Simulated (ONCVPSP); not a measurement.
# An ONCV potential for tellurium, from input to tests

Do these settings give a usable potential? It is generated, then checked for transferability, scattering, ghosts and hardness.

Method: ONCVPSP 4.0.1.1 (patched build), PBE, scalar-relativistic.

### Step 1. Starting point

The settings as typed:

```
element                 : tellurium (Te, Z = 52)
type                    : optimised norm-conserving Vanderbilt (ONCV)
frozen core             : [Kr] 4d10
valence charge          : 6
reference configuration : 5s2 5p4
partial waves           : 5s: rc 1.60 bohr, ncon 4, nbas 7, qcut 4.4 1/bohr, 1 projector; 5p: rc 2.35 bohr, ncon 4, nbas 7, qcut 3.7 1/bohr, 2 projectors, debl 1.3 Ha; d scattering state at 0.08 Ha: rc 2.35 bohr, ncon 3, nbas 8, qcut 3.7 1/bohr, 2 projectors, debl 2.9 Ha
local potential         : polynomial inside 1.20 bohr (lpopt 3, dvloc0 2 Ha)
core correction         : Teter function, fcfact 2.5, rcfact 1
```

### Step 2. Generating the potential

Input file Te.dat:

```
# ATOM AND REFERENCE CONFIGURATION
# atsym  z   nc   nv     iexc    psfile
  Te 52.00    9    2        4      upf
#
#   n    l    f
    1    0    2.00
    2    0    2.00
    2    1    6.00
    3    0    2.00
    3    1    6.00
    3    2   10.00
    4    0    2.00
    4    1    6.00
    4    2   10.00
    5    0    2.00
    5    1    4.00
#
# PSEUDOPOTENTIAL AND OPTIMIZATION
# lmax
    2
#
#   l,   rc,      ep,       ncon, nbas, qcut
    0    1.60    0.00    4    7    4.40
    1    2.35    0.00    4    7    3.70
    2    2.35    0.08    3    8    3.70
#
# LOCAL POTENTIAL
# lloc, lpopt,  rc(5),   dvloc0
    4    3    1.20    2.00
#
# VANDERBILT-KLEINMAN-BYLANDER PROJECTORs
# l, nproj, debl
    0    1    3.80
    1    2    1.30
    2    2    2.90
#
# MODEL CORE CHARGE
# icmod, fcfact, rcfact
    3    2.50    1.00
#
# LOG DERIVATIVE ANALYSIS
# epsh1, epsh2, depsh
   -2.00    5.00    0.02
#
# OUTPUT GRID
# rlmax, drl
    6.00    0.01
#
# TEST CONFIGURATIONS
# ncnf
    4
# nvcnf
#   n    l    f
    2
    5    0    2.00
    5    1    3.00
#
    2
    5    0    2.00
    5    1    2.00
#
    2
    5    0    2.00
    5    1    1.00
#
    2
    5    0    2.00
    5    1    0.00
#
```

On the command line:

```bash
oncvpsp.x < Te.dat > Te.out
```

What the program wrote to Te.out (without the consistency checks and plot data):

```text
ONCVPSP  (Optimized Norm-Conservinng Vanderbilt PSeudopotential)
scalar-relativistic version 4.0.1.1, modified

#   n    l    f        energy (Ha)
    1    0    2.00    -1.1623554E+03
    2    0    2.00    -1.7824669E+02
    2    1    6.00    -1.6000618E+02
    3    0    2.00    -3.5471808E+01
    3    1    6.00    -2.9543182E+01
    3    2   10.00    -2.0581524E+01
    4    0    2.00    -6.0411404E+00
    4    1    6.00    -4.2044566E+00
    4    2   10.00    -1.5307180E+00
    5    0    2.00    -5.5523108E-01
    5    1    4.00    -2.1877984E-01

Reference configufation results
  iterations    25
  all-electron total energy (Ha)   -6.79448158D+03

Begin loop to  construct optimized pseudo wave functions
and semi-local pseudopoentials for all angular momenta

Calculating optimized projector #   1

 for l=   0

    Fraction of norm inside rc  0.251647
    Optimizing pswf for qcut=   4.39 a_B^-1,  ecut=   9.64 Ha
    Residual kinetic energy error=  1.70D-03 Ha

    Energy error per electron        Cutoff
         Ha          eV             Ha
         0.01000     0.27211        5.37
         0.00100     0.02721       23.62
         0.00010     0.00272       47.47
         0.00001     0.00027       69.41

   Wellstate for l =  1  n =  7
     eigenvalue =   1.0812
     asymptotic potential =   1.5812
     half-point radius =  5.8010

Calculating optimized projector #   1

 for l=   1

    Fraction of norm inside rc  0.430160
    Optimizing pswf for qcut=   3.71 a_B^-1,  ecut=   6.87 Ha
    Residual kinetic energy error=  5.81D-04 Ha

    Energy error per electron        Cutoff
         Ha          eV             Ha
         0.01000     0.27211        1.92
         0.00100     0.02721        6.26
         0.00010     0.00272       20.12
         0.00001     0.00027       26.31

Calculating optimized projector #   2

 for l=   1

    Fraction of norm inside rc  0.117468
    Optimizing pswf for qcut=   3.71 a_B^-1,  ecut=   6.87 Ha
    Residual kinetic energy error=  1.50D-03 Ha

    Energy error per electron        Cutoff
         Ha          eV             Ha
         0.01000     0.27211        3.65
         0.00100     0.02721        7.30
         0.00010     0.00272       14.89
         0.00001     0.00027       26.11

   Wellstate for l =  2  n =  5
     eigenvalue =   0.0800
     asymptotic potential =   0.5800
     half-point radius = 12.4842

   Wellstate for l =  2  n =  7
     eigenvalue =   2.9800
     asymptotic potential =   3.4800
     half-point radius =  4.0138

Calculating optimized projector #   1

 for l=   2

    Fraction of norm inside rc  0.043850
    Optimizing pswf for qcut=   3.71 a_B^-1,  ecut=   6.87 Ha
    Residual kinetic energy error=  4.00D-05 Ha

    Energy error per electron        Cutoff
         Ha          eV             Ha
         0.01000     0.27211        1.18
         0.00100     0.02721        2.25
         0.00010     0.00272        4.34
         0.00001     0.00027       40.80

Calculating optimized projector #   2

 for l=   2

    Fraction of norm inside rc  0.169634
    Optimizing pswf for qcut=   3.71 a_B^-1,  ecut=   6.87 Ha
    Residual kinetic energy error=  7.63D-03 Ha

    Energy error per electron        Cutoff
         Ha          eV             Ha
         0.01000     0.27211        5.92
         0.00100     0.02721       53.08
         0.00010     0.00272       88.42

Construct Vanderbilt / Kleinmman-Bylander projectors

B matrix Hermiticity error, ll=   1
   1   2   -6.6842E-05

  Orthonormal projector coefficients  5.6151E+00  6.3477E-01

B matrix Hermiticity error, ll=   2
   1   2   -6.9777E-05

  Orthonormal projector coefficients  3.7791E+00  6.4276E-01

Model core correction analysis
  based on d2Exc/dn_idn_j

d2excae - all-electron derivatives

   -2.459496D-02   -1.975620D-02
   -1.975592D-02   -2.089406D-02

d2excps - pseudofunction derivatives with no core correction

   -3.331006D-02   -2.349067D-02
   -2.349262D-02   -2.223116D-02

rms 2nd derivative error    5.139313E-03

rmatch, rhocmatch    1.6222    0.9752

Teter function model core charge with specified parameters

d2excps - pseudofunction derivatives with core correction

   -3.108398D-02   -2.247345D-02
   -2.247507D-02   -2.181581D-02

rms 2nd derivative error    3.799152E-03

Pseudoatom total energy   -8.083970

Diagnostic tests using Vanderbilt-Kleinman-Bylander pseudopotentials
  1 or more projectors used as specified by nproj input data

   l    rcore       rmatch      e in        delta e   norm test  slope test

   0   1.6029055   1.6515731  -0.5552311  -0.0000008   1.0000029   0.9999808

   1   2.3505997   2.4219690  -0.2187798  -0.0000008   1.0000285   1.0000400
   1   2.3505997   2.4219690   1.0812202   0.0000004   1.0002023   1.0002023

   2   2.3505997   2.4219690   0.0800000  -0.0002426   0.9998993   0.9998993
   2   2.3505997   2.4219690   2.9800000  -0.0005409   1.0007478   1.0007478

 Testing for bound ghosts
   n   l    E NL Schr. Eq   E Basis Diag.   E Cutoff

       0                       -2.531575     48.32  WARNING - GHOST(-)
   1   0       -0.555232       -0.547648     48.32

   2   1       -0.218781       -0.216667     40.03

 Testing for highly-localized positive-energy ghosts
       l    <radius>/rc     E Basis Diag.   E Cutoff

       1        0.694875        3.177977     40.03  WARNING - GHOST(+)

       2        0.962106        4.264756     61.77  WARNING - GHOST(+)

Test configuration 0

   n   l     f        eae           eps        diff
   1   0  2.0000-1162.35542702
   2   0  2.0000 -178.24669001
   2   1  6.0000 -160.00617970
   3   0  2.0000  -35.47180848
   3   1  6.0000  -29.54318162
   3   2 10.0000  -20.58152409
   4   0  2.0000   -6.04114043
   4   1  6.0000   -4.20445660
   4   2 10.0000   -1.53071796
   5   0  2.0000   -0.55523108   -0.55523192   -8.38D-07
   5   1  4.0000   -0.21877984   -0.21878062   -7.72D-07

    Total energies and differences
      AE_ref= -6.79448158D+03  AE_tst= -6.79448158D+03  dif=  0.00D+00
      PS_ref= -8.08396987D+00  PS_tst= -8.08396987D+00  dif= -1.78D-15
      PSP excitation error=  1.78D-15

Test configuration 1

   n   l     f        eae           eps        diff
   1   0  2.0000-1162.69189848
   2   0  2.0000 -178.58157394
   2   1  6.0000 -160.34125294
   3   0  2.0000  -35.80595409
   3   1  6.0000  -29.87734254
   3   2 10.0000  -20.91568308
   4   0  2.0000   -6.37386034
   4   1  6.0000   -4.53702394
   4   2 10.0000   -1.86233163
   5   0  2.0000   -0.86152193   -0.86199711   -4.75D-04
   5   1  3.0000   -0.50283714   -0.50322051   -3.83D-04

    Total energies and differences
      AE_ref= -6.79448158D+03  AE_tst= -6.79412405D+03  dif=  3.58D-01
      PS_ref= -8.08396987D+00  PS_tst= -7.72619127D+00  dif=  3.58D-01
      PSP excitation error= -2.47D-04

Test configuration 2

   n   l     f        eae           eps        diff
   1   0  2.0000-1163.08063762
   2   0  2.0000 -178.96723614
   2   1  6.0000 -160.72726474
   3   0  2.0000  -36.19016583
   3   1  6.0000  -30.26158127
   3   2 10.0000  -21.29992836
   4   0  2.0000   -6.75512185
   4   1  6.0000   -4.91791573
   4   2 10.0000   -2.24124864
   5   0  2.0000   -1.20225398   -1.20366747   -1.41D-03
   5   1  2.0000   -0.81967105   -0.82081697   -1.15D-03

    Total energies and differences
      AE_ref= -6.79448158D+03  AE_tst= -6.79346532D+03  dif=  1.02D+00
      PS_ref= -8.08396987D+00  PS_tst= -7.06654005D+00  dif=  1.02D+00
      PSP excitation error= -1.17D-03

Test configuration 3

psatom: WARNING lschvkbb convergence error n,l,iter=   1   0  46
ea(ii),et,emin,emax -1.394832E+00 -1.418065E+00 -1.418065E+00 -1.418065E+00
run_config: WARNING for fully non-local PS atom, stg. 1
 WARNING no output for configuration 4

Test configuration 4

psatom: WARNING lschvkbb convergence error n,l,iter=   1   0  35
ea(ii),et,emin,emax -1.381136E+00 -1.411314E+00 -1.411314E+00 -1.411314E+00
run_config: WARNING for fully non-local PS atom, stg. 1
 WARNING no output for configuration 5
```

It took 4.7 s on 1 thread of Neoverse-N1, shared host.

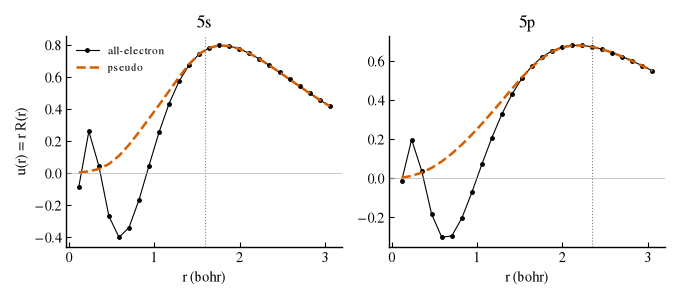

All-electron and pseudo partial waves (5s, 5p), with the matching radii dotted. The curves join 26 sampled radii, too few to resolve the innermost nodes.

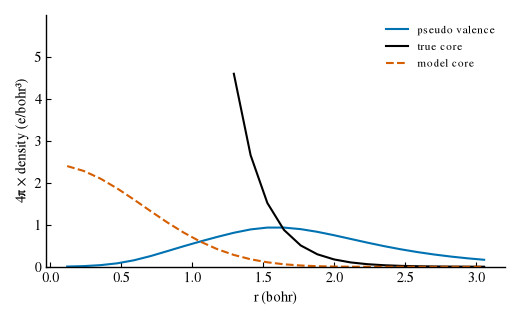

Valence density, true core and model core. The true core is left out near the nucleus, where the program caps it.

### Step 3. The configuration tests of the same run

2 tests gave no usable energy difference (5s2 5p1; 5s2 5p0).

The tests as a table, with energies relative to 5s2 5p4.

| valence configuration | charge | ΔE all-electron (eV) | error AE − PS (meV) |
| --- | --- | --- | --- |
| 5s2 5p3 | +1 | 9.729 | -6.7 |
| 5s2 5p2 | +2 | 27.654 | -32 |

### Step 4. Scattering by logarithmic derivatives

Taken from the files of the generation run. The phase is arctan(r·R′/R) of the radial function R, unwrapped, with energies in Ha. A pole is an energy at which the radial function vanishes at the test radius. The pseudo phase is shifted by a multiple of π to meet the all-electron one at the reference energy. Levels narrower than the energy grid can be missing from the poles. The last column is the largest difference on the grid between −0.5 and +0.5 Ha.

```tsv
channel	radius (bohr)	reference (Ha)	poles AE	poles PS	window around the reference with phases within 0.05 rad (Ha)	largest difference near zero (rad)
s	1.62	-0.56	3.82	2.98	below 2.9	0.007
p	2.38	-0.22	0.96	0.96, 3.11	below 2.4	0.000
d	2.38	0.08	-1.50, 2.26	2.22, 4.55	-1.1 to 3.6	0.010
```

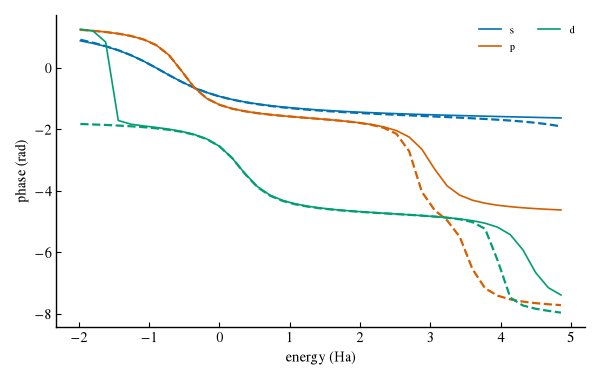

Phases by channel: all-electron solid, pseudo dashed.

### Step 5. Plane-wave cutoff and ghosts

Read off the output, the cutoffs (Ha) at which the residual kinetic energy of the hardest occupied pseudo-wave falls to 1 and 0.1 mHa per electron: 24 Ha and 47 Ha.

The program's own ghost test: GHOST(-) flagged for s at -68.9 eV; GHOST(+) flagged for p at 86.5 eV, d at 116.0 eV.

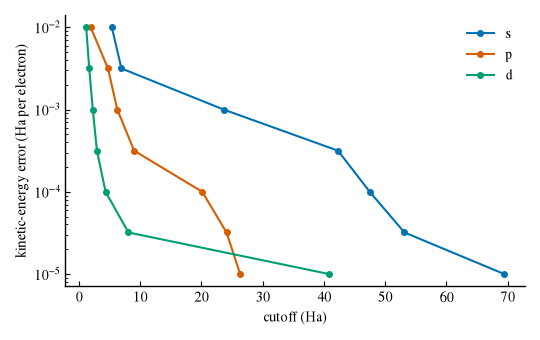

Convergence profile of the first projector's wave in each channel.

### Step 6. What came out

| quantity | value |
| --- | --- |
| cutoffs for 1 and 0.1 mHa per electron, occupied waves | 24 Ha and 47 Ha |
| bound ghosts | s at -68.89 eV |
| GHOST(+) flags | p at 86 eV, d at 116 eV |
| largest test error (AE − PS) | -32 meV, for 5s2 5p2 (2 tests unsolved) |
| largest phase difference near zero energy, channels read | 0.010 rad |
| rms error of d²Exc/dn², without and with the model core | 5.14 and 3.80 mHa |

A bound ghost (s) makes it unfit for use: electrons can fall into a state that the atom doesn't have. By total energies transferability is fair where solved: the largest error is 32 meV on 27.7 eV, for 5s2 5p2. Of the tests 2 gave no usable energy difference, which is a warning in itself. By its cutoff, 24 Ha for the looser tolerance, it is of middling hardness. At the looser tolerance the 5s wave is the slowest; 5p needs 6 Ha. Near zero energy the phases of the channels with partial waves agree within 0.010 rad. The program also flags highly localised states, GHOST(+) (p, d).
